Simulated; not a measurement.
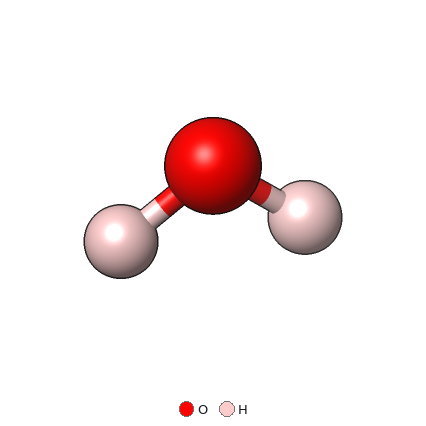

**Count the atoms of each element.**

H2O, 3 atoms: 2 hydrogen and 1 oxygen.

**How many bonds of each kind are drawn?**

2 O–H. Sticks follow a distance rule.

**Which point group does it belong to?**

C2v.

The parts below concern this one geometry. Atoms keep their numbers from picture to picture. The geometry was computed by an optimisation with PBE0-D4/def2-TZVP.

**Geometry**

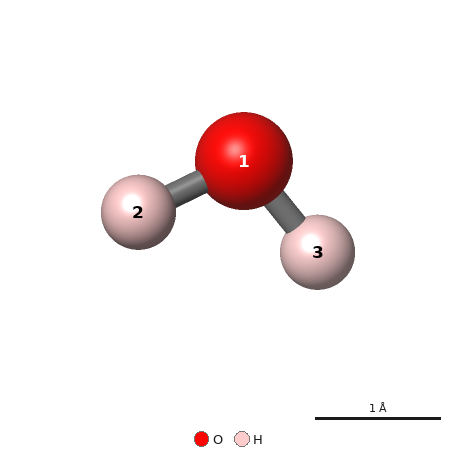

Numbered structure.

Estimate the angles H2–O1–H3.

```json
{"angle": "H2–O1–H3", "degrees": "105.1"}
```

**Electronic properties**

Properties computed with RKS PBE0-D4/def2-TZVPP.

What does the calculation give?

- HOMO energy (Kohn–Sham orbital): −8.90 eV
- LUMO energy (Kohn–Sham orbital): 0.85 eV
- HOMO–LUMO gap: 9.75 eV

**Dipole moment**

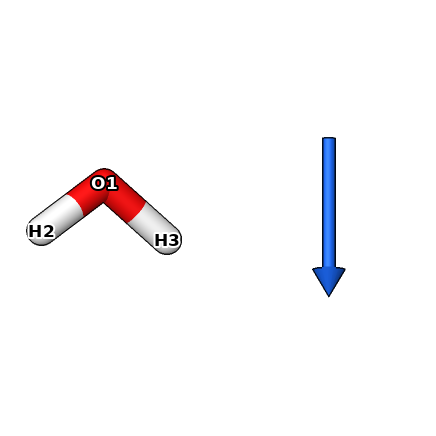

The arrow beside the molecule shows the direction of the dipole moment, from the negative to the positive end (its length means nothing). Method: RKS PBE0-D4/def2-TZVP.

**Estimate the dipole moment.**

2.07 D; it points from the side of O1 to the side of H2, H3 (the outermost atoms at the two ends).

**Charges**

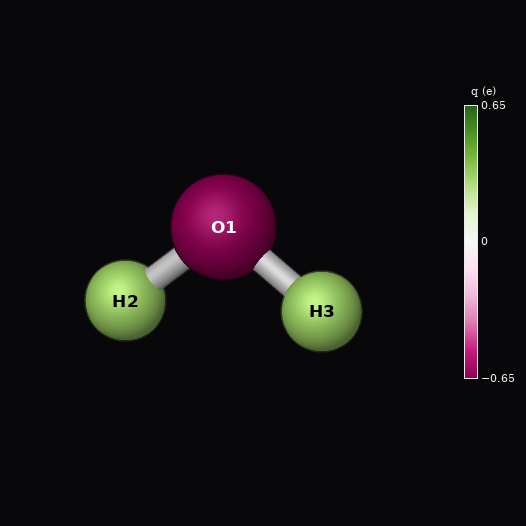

Atoms are coloured by their Mulliken charges. Method: RKS PBE0-D4/def2-TZVP.

List the Mulliken charges.

| atom | value (e) |
| --- | --- |
| O1 | −0.65 |
| H2 | 0.32 |
| H3 | 0.32 |

Mulliken values depend strongly on the basis set and can even reverse the polarity of a bond.

Wall-clock times with 3 atoms in the input: PBE0-D4/def2-TZVPP, 0.15 s; PBE0-D4/def2-TZVP vibrational analysis, 0.55 s; PBE0-D4/def2-TZVP relaxation, 0.6 s. They ran on 4 threads of Arm Neoverse V2. Launch command: `dft run in.yaml --threads 4 --pin off --events-out ev --progress --plain --max-ram 9574MiB`. The times give a sense of scale, and aren't a controlled comparison. The hosts were shared, and the program was a development build.
